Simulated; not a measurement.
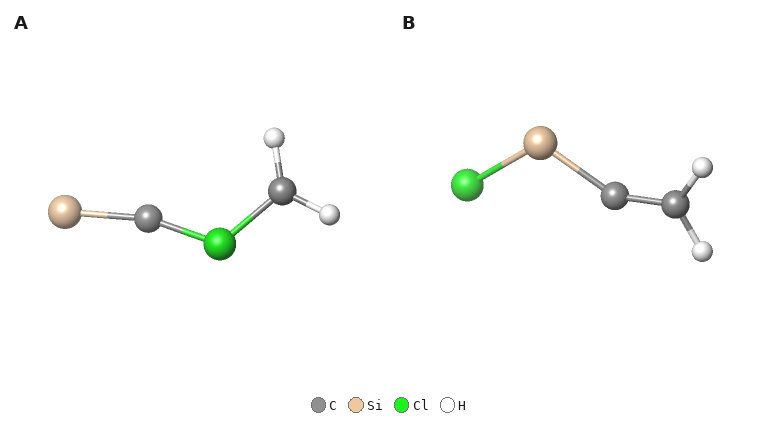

2 stationary structures of one formula. The species has charge +1 and is a spin singlet. Geometries: PBE0-D4/def2-TZVP. Electronic energies: B3LYP-D4/def2-TZVPP, without zero-point energy. No frequency run is at hand to confirm each as a minimum.

Which structure is the most stable?

Answer. B is lowest (Cs); A lies 108.8 kcal/mol above it (Cs).

Give E(B) − E(A) in kcal/mol at these levels too: r2SCAN-D4/def2-TZVPP; PBE0-D4/def2-TZVP; B3LYP-D4/def2-TZVPP; ωB97M-V/def2-TZVPP; PBE-D4/def2-TZVPP; PBE0-D4/def2-TZVPP; RHF-CCSD(T) (frozen core)/def2-TZVPP.

```json
{"level": "r2SCAN-D4/def2-TZVPP", "E(B) − E(A) (kcal/mol)": "−105.7"}
{"level": "PBE0-D4/def2-TZVP", "E(B) − E(A) (kcal/mol)": "−106.7"}
{"level": "B3LYP-D4/def2-TZVPP", "E(B) − E(A) (kcal/mol)": "−108.8"}
{"level": "ωB97M-V/def2-TZVPP", "E(B) − E(A) (kcal/mol)": "−114.5"}
{"level": "PBE-D4/def2-TZVPP", "E(B) − E(A) (kcal/mol)": "−99.2"}
{"level": "PBE0-D4/def2-TZVPP", "E(B) − E(A) (kcal/mol)": "−106.6"}
{"level": "RHF-CCSD(T) (frozen core)/def2-TZVPP", "E(B) − E(A) (kcal/mol)": "−106.5"}
```

Cost: 14 timed runs behind this (inputs of 6 atoms) took 1.1 to 33 s of wall time each (median 2.9 s), on 2 threads of Intel Xeon 6975P-C. For example: PBE-D4/def2-TZVPP (2 runs), 1.1 to 1.6 s each; PBE0-D4/def2-TZVP relaxation, 33 s. This isn't a like-for-like benchmark. The hosts were shared with other jobs. The program was a development build.
